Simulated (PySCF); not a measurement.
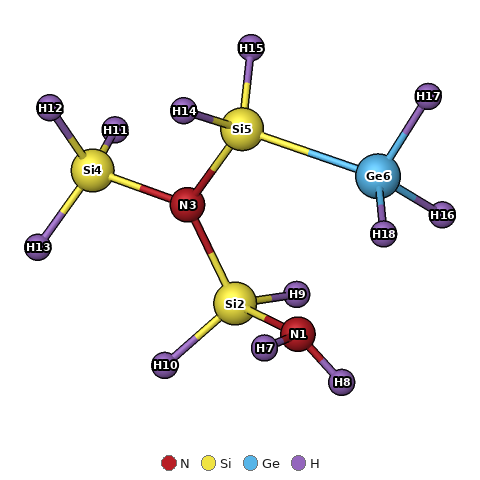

The molecule: GeSi₃N₂H₁₂, SMILES N[SiH2]N([SiH3])[SiH2][GeH3], singlet.

Kohn-Sham orbital energies near the frontier, ωB97X-D/def2-SVPD with PySCF, at a GFN2-xTB geometry (no frequency check), isolated molecule; empty levels in grey, levels within 0.03 eV side by side.

> Where do the frontier orbitals lie?

HOMO at −9.27 eV, LUMO at 1.52 eV, 10.79 eV apart.

> List the levels with the atoms that carry most of them (a dash for levels above zero or within 0.03 eV of another, where shares mean little).

```csv
orbital,energy (eV),Löwdin shares
LUMO+1,1.58,–
LUMO,1.52,–
HOMO,−9.27,"N1 24 %, N3 18 %, Ge6 13 %"
HOMO−1,−9.49,"N3 33 %, N1 17 %, Si5 8 %"
HOMO−2,−10.21,"Ge6 28 %, Si5 23 %, H18/H16 7 % each"
```

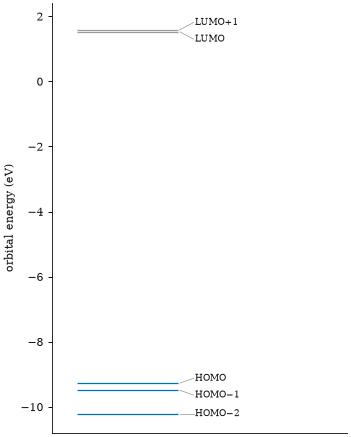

Note: the tight-binding geometry is rougher than a DFT one and adds to the error; one conformer of a flexible molecule; empty levels above zero depend strongly on the basis.

Timing: the TDDFT wB97X-D/def2-SVPD run behind this (18 atoms in its input) took 78 s of wall time on one thread of Arm Neoverse V1, with a peak memory of 1.1 GiB. The host was shared with other jobs.
